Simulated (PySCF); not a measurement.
# Geometry relaxation, with input and output: C$_{6}$H$_{2}$MoO$_{6}$

System: C$_{6}$H$_{2}$MoO$_{6}$ (Mo(C(OH)H)(CO)5).
Method: PBE0-D3(BJ)/def2-SVP geometry optimisation, gas phase (PySCF 2.14.0).

It belongs to a series of runs on one base structure; here: one ligand: CO to C(OH)H.

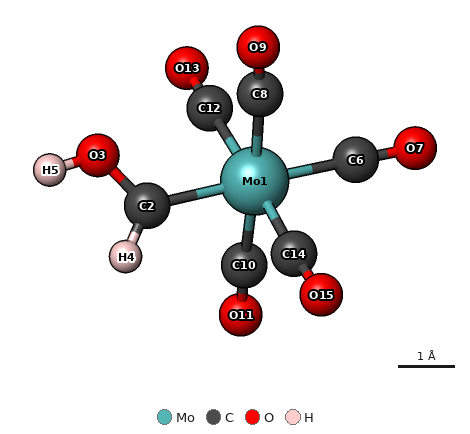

**Figure 1.** The input geometry (ball-and-stick view, seen at a tilt; atoms are numbered from 1 in the order of the input). Sticks mark near contacts.

## Input
```
{"job": {"xc": "PBE0", "basis": "def2-SVP", "d3": "d3bj", "grid": 1, "maxiter": 30, "shake": 0.03, "kind": "geom"}, "charge": 0, "multiplicity": 1}
Mo     0.008930    -0.133430    -0.406740
C     -0.083480    -0.076710     1.645160
O      0.617850     0.728210     2.327320
H     -0.586540    -0.716470     2.287370
H      0.598430     0.642150     3.294090
C     -0.074520    -0.061230    -2.404480
O     -0.056630    -0.109030    -3.534310
C      1.967510     0.005060    -0.406530
O      3.050230     0.067800    -0.307120
C     -2.032150    -0.086450    -0.393190
O     -3.187920    -0.118960    -0.406970
C      0.021380     1.919290    -0.383070
O     -0.009210     3.081390    -0.423160
C     -0.133780    -2.019960    -0.401700
O     -0.132880    -3.197750    -0.442660
```

The first line tells a small driver script what to run in PySCF; the rest is the geometry in Å.

Run on 1 CPU thread, shared host.

Run as:
```bash
OMP_NUM_THREADS=1 python <driver script> task.json out
```

## What the program printed
```
step   0  E = -748.16718417  max force = 0.155162
step   1  E = -748.20266408  max force = 0.032535
step   2  E = -748.20466102  max force = 0.012053
step   3  E = -748.20631178  max force = 0.008997
step   4  E = -748.20671149  max force = 0.002379
step   5  E = -748.20678347  max force = 0.001869
step   6  E = -748.20683616  max force = 0.000781
step   7  E = -748.20684661  max force = 0.000386
optimisation converged
```

## Trajectory as extended XYZ (Å, eV, eV/Å), 8 frames, from step=0 to step=7
```
15
Properties=species:S:1:pos:R:3:forces:R:3 step=0 energy=-20358.66606
Mo    0.0089   -0.1334   -0.4067   -3.5269   4.2410   0.2085
C    -0.0835   -0.0767    1.6452    1.1038  -0.4601  -1.6581
O     0.6179    0.7282    2.3273    1.7759   2.2902   1.4087
H    -0.5865   -0.7165    2.2874   -1.8479  -1.8958   1.4788
H     0.5984    0.6421    3.2941   -0.3389  -0.1670  -0.0069
C    -0.0745   -0.0612   -2.4045    0.6523  -0.6713   0.2993
O    -0.0566   -0.1090   -3.5343   -0.2575   0.2305  -1.7442
C     1.9675    0.0051   -0.4065   -5.7630  -1.2135  -0.2475
O     3.0502    0.0678   -0.3071    7.9788   0.7338   0.4913
C    -2.0322   -0.0864   -0.3932   -1.8389  -0.5001  -0.0300
O    -3.1879   -0.1190   -0.4070    1.4577   0.2374   0.0392
C     0.0214    1.9193   -0.3831    0.1328   2.8841  -0.3050
O    -0.0092    3.0814   -0.4232    0.0295  -2.3383   0.2020
C    -0.1338   -2.0200   -0.4017    0.8438  -5.9795  -0.3731
O    -0.1329   -3.1978   -0.4427   -0.4014   2.6086   0.2373
15
Properties=species:S:1:pos:R:3:forces:R:3 step=1 energy=-20359.63151
Mo   -0.0249   -0.0794   -0.4267   -0.9765   1.6259   0.2729
C    -0.0097   -0.0576    1.6779    0.2293  -0.4126  -0.2717
O     0.6781    0.7204    2.4610    0.5700   0.7825   0.1316
H    -0.5461   -0.7803    2.3012   -0.5225  -0.4599   0.0893
H     0.5994    0.5302    3.4100   -0.1776  -0.1069  -0.1486
C    -0.1105   -0.0605   -2.4813    0.4076  -0.4923   0.1316
O    -0.1298   -0.0998   -3.6226   -0.1282   0.1780  -0.2385
C     2.0172   -0.0113   -0.3617   -1.4028  -0.2937  -0.0900
O     3.1410    0.0457   -0.2531    1.5556   0.1308   0.0705
C    -2.0819   -0.0452   -0.4495   -0.0926  -0.2951   0.1142
O    -3.2271   -0.0583   -0.4804    0.2188   0.1089   0.0104
C    -0.0343    1.9960   -0.4656    0.0844   0.2167  -0.0602
O    -0.0810    3.1392   -0.5235    0.0348  -0.4217   0.0855
C    -0.1049   -2.0789   -0.3746    0.3376  -1.6730  -0.1735
O    -0.1184   -3.2362   -0.3671   -0.1378   1.1125   0.0766
15
Properties=species:S:1:pos:R:3:forces:R:3 step=2 energy=-20359.68585
Mo   -0.0331   -0.0699   -0.4075   -0.2529  -0.0791  -0.1823
C    -0.0785   -0.0754    1.6766    0.4367   0.0233  -0.6198
O     0.6302    0.7908    2.3644   -0.3059  -0.2824   0.5031
H    -0.6622   -0.7948    2.3012    0.1907   0.3270   0.1476
H     0.5244    0.6696    3.3194    0.0255   0.0518   0.1537
C    -0.0410   -0.0848   -2.4708   -0.0033   0.0465  -0.2080
O    -0.0470   -0.0989   -3.6160   -0.0135  -0.0044   0.1526
C     2.0217   -0.0333   -0.4482    0.2475   0.0687   0.3374
O     3.1655    0.0204   -0.4164   -0.2906  -0.0496  -0.1361
C    -2.0780   -0.0719   -0.3684    0.2251   0.0237  -0.1319
O    -3.2203   -0.0797   -0.3638   -0.2521  -0.0042   0.0532
C     0.0002    1.9852   -0.3577   -0.1004  -0.4613  -0.1723
O    -0.0190    3.1245   -0.3515    0.0700   0.4155   0.0796
C    -0.0818   -2.1076   -0.4078    0.0426   0.1407   0.0083
O    -0.1139   -3.2505   -0.4096   -0.0193  -0.2163   0.0149
15
Properties=species:S:1:pos:R:3:forces:R:3 step=3 energy=-20359.73077
Mo   -0.0360   -0.0462   -0.4258    0.3994  -0.0859  -0.0144
C    -0.0092   -0.0438    1.6550   -0.2493  -0.1259   0.3620
O     0.6317    0.7533    2.4826    0.0098  -0.0075  -0.1518
H    -0.6091   -0.7797    2.2426    0.0622   0.0300  -0.1029
H     0.4438    0.5362    3.4084    0.0544   0.0326  -0.0296
C    -0.0689   -0.0966   -2.4873   -0.1464   0.0264  -0.1906
O    -0.0973   -0.1196   -3.6316    0.0591  -0.0005   0.1290
C     2.0131   -0.0095   -0.4455    0.4627   0.0991   0.0827
O     3.1580    0.0416   -0.4212   -0.4083  -0.0603  -0.0490
C    -2.0761   -0.0610   -0.3802    0.0064   0.0812  -0.0510
O    -3.2193   -0.0700   -0.3657   -0.1381  -0.0260   0.0354
C     0.0085    1.9977   -0.4194   -0.1642  -0.1658  -0.0778
O     0.0066    3.1386   -0.4243    0.0813   0.2718   0.0429
C    -0.0722   -2.0882   -0.3857   -0.0388   0.3188   0.0042
O    -0.1064   -3.2288   -0.3579    0.0097  -0.3880   0.0108
15
Properties=species:S:1:pos:R:3:forces:R:3 step=4 energy=-20359.74165
Mo   -0.0393   -0.0508   -0.4250   -0.0393   0.0174   0.0263
C    -0.0144   -0.0695    1.6640   -0.0607   0.0928  -0.0440
O     0.6541    0.7448    2.4482    0.0146  -0.0091  -0.0079
H    -0.5952   -0.8007    2.2667    0.0045  -0.0206   0.0209
H     0.5157    0.5550    3.3885   -0.0024  -0.0153   0.0038
C    -0.0803   -0.0785   -2.4901    0.0319  -0.0270   0.0125
O    -0.1017   -0.0944   -3.6334   -0.0011   0.0083  -0.0088
C     2.0114   -0.0147   -0.4044   -0.0417   0.0440  -0.0302
O     3.1524    0.0278   -0.3632    0.0434  -0.0198  -0.0058
C    -2.0890   -0.0523   -0.4033   -0.0352  -0.0222   0.0075
O    -3.2338   -0.0606   -0.3967    0.0653   0.0093   0.0175
C    -0.0155    2.0018   -0.4341   -0.0167   0.0248   0.0262
O    -0.0166    3.1454   -0.4419    0.0295  -0.0639   0.0110
C    -0.0764   -2.0920   -0.3801    0.0127  -0.1223  -0.0403
O    -0.1042   -3.2372   -0.3513   -0.0047   0.1037   0.0113
15
Properties=species:S:1:pos:R:3:forces:R:3 step=5 energy=-20359.74361
Mo   -0.0355   -0.0574   -0.4258   -0.0922   0.0901   0.0157
C    -0.0338   -0.0539    1.6643    0.0770  -0.0592  -0.0513
O     0.6314    0.7641    2.4474    0.0111   0.0171  -0.0014
H    -0.6180   -0.7802    2.2700   -0.0218  -0.0033   0.0052
H     0.4883    0.5800    3.3882   -0.0156  -0.0050  -0.0054
C    -0.0691   -0.0897   -2.4922    0.0056   0.0022   0.0320
O    -0.0848   -0.1076   -3.6356   -0.0029   0.0074  -0.0068
C     2.0168   -0.0126   -0.4388   -0.0617  -0.0186   0.0652
O     3.1584    0.0303   -0.4192    0.0386   0.0007  -0.0277
C    -2.0851   -0.0619   -0.3835    0.0104  -0.0151  -0.0395
O    -3.2293   -0.0715   -0.3616    0.0295   0.0095   0.0199
C     0.0002    1.9943   -0.4007   -0.0259   0.0140  -0.0639
O     0.0128    3.1377   -0.3865    0.0215  -0.0552   0.0287
C    -0.0772   -2.1013   -0.4010    0.0337  -0.0807   0.0341
O    -0.1079   -3.2464   -0.3811   -0.0074   0.0961  -0.0047
15
Properties=species:S:1:pos:R:3:forces:R:3 step=6 energy=-20359.74504
Mo   -0.0394   -0.0519   -0.4257    0.0112  -0.0266  -0.0210
C    -0.0284   -0.0613    1.6606    0.0012  -0.0007   0.0072
O     0.6376    0.7528    2.4477   -0.0041  -0.0128   0.0039
H    -0.6137   -0.7910    2.2632    0.0078   0.0109  -0.0034
H     0.4905    0.5627    3.3866    0.0049   0.0024   0.0014
C    -0.0727   -0.0827   -2.4910   -0.0109   0.0045  -0.0132
O    -0.0894   -0.0975   -3.6346    0.0048   0.0015   0.0078
C     2.0122   -0.0106   -0.4333    0.0363   0.0086   0.0278
O     3.1545    0.0300   -0.4149   -0.0402  -0.0079  -0.0143
C    -2.0861   -0.0586   -0.3850    0.0083   0.0037  -0.0201
O    -3.2300   -0.0673   -0.3610   -0.0200   0.0013   0.0141
C    -0.0016    1.9965   -0.4124   -0.0270  -0.0163  -0.0075
O     0.0158    3.1392   -0.4003    0.0199   0.0278   0.0114
C    -0.0758   -2.0963   -0.3911    0.0080   0.0285   0.0040
O    -0.1061   -3.2401   -0.3648   -0.0003  -0.0248   0.0019
15
Properties=species:S:1:pos:R:3:forces:R:3 step=7 energy=-20359.74533
Mo   -0.0423   -0.0515   -0.4274    0.0091  -0.0198  -0.0030
C    -0.0256   -0.0618    1.6590   -0.0129   0.0014   0.0061
O     0.6441    0.7508    2.4444    0.0015  -0.0066   0.0015
H    -0.6097   -0.7906    2.2632    0.0025   0.0028  -0.0005
H     0.4999    0.5609    3.3838    0.0037  -0.0008   0.0002
C    -0.0771   -0.0808   -2.4929    0.0003   0.0089  -0.0023
O    -0.0934   -0.0942   -3.6364    0.0020   0.0001  -0.0005
C     2.0089   -0.0126   -0.4293    0.0082   0.0095  -0.0073
O     3.1512    0.0250   -0.4113   -0.0094  -0.0054  -0.0009
C    -2.0895   -0.0572   -0.3884   -0.0037  -0.0016  -0.0025
O    -3.2335   -0.0650   -0.3620   -0.0027   0.0017   0.0066
C    -0.0040    1.9971   -0.4081   -0.0089   0.0043  -0.0113
O     0.0189    3.1399   -0.3898    0.0097   0.0013   0.0095
C    -0.0760   -2.0959   -0.3937   -0.0018   0.0196   0.0026
O    -0.1048   -3.2399   -0.3670    0.0024  -0.0153   0.0018
```

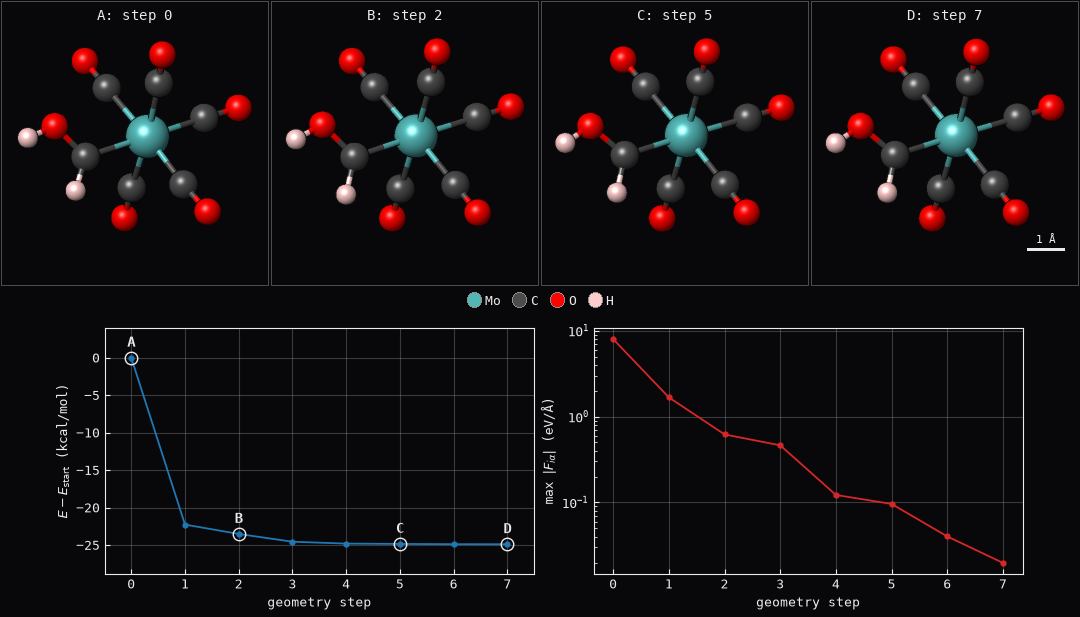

**Figure 2.** Frames of the relaxation (ball-and-stick view, seen at a tilt) above the curves, on which the letters mark them (steps are counted from 0).

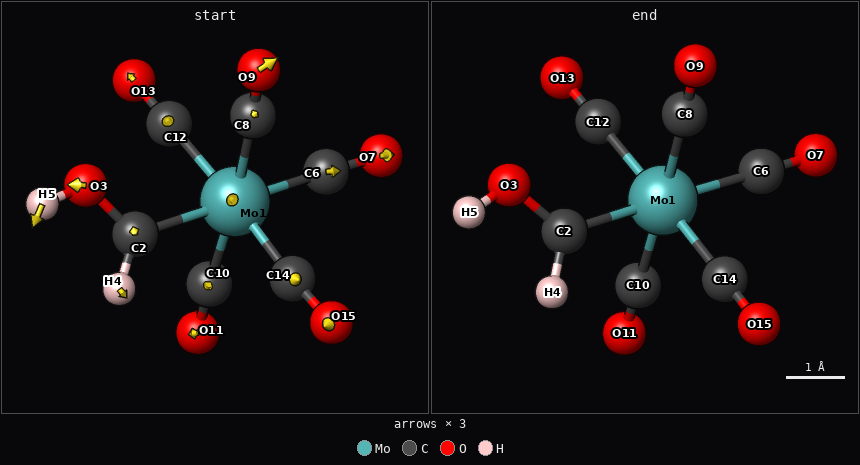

**Figure 3.** Before (left) and after (right) the relaxation, at one scale (ball-and-stick view, seen at a tilt). The yellow arrows give the displacements, magnified 3 times. H5 moves most after the best rigid fit: 0.16 Å. By element the largest moves are H 0.16 Å, O 0.14 Å, C 0.10 Å, Mo 0.10 Å. Distances before and after: Mo1–C14 1.892 → 2.045 Å, Mo1–C8 1.963 → 2.052 Å, C2–H4 1.037 → 1.112 Å, Mo1–C6 2.001 → 2.066 Å. Among the angles that change: C8–Mo1–C14 98.4° → 92.0°, Mo1–C2–H4 128.6° → 122.8°, C2–O3–H5 118.0° → 112.5°. The energy falls by 24.9 kcal/mol in 7 geometry steps. Largest force component: 8 eV/Å at the start, 0.02 eV/Å at the end. (Atoms are counted from 1 in the order of the input.)

## Summary

- outcome: converged
- total energy: −748.206847 hartree
- dipole moment: 4.63 D
- point group: C1
- wall time: 4.1 min
- peak memory: 1.1 GiB

## Notes

The run takes a singlet; with an open-shell metal another spin state may lie lower.

Hardware used: one thread of Intel Xeon Platinum 8488C. The machine was shared with other jobs.
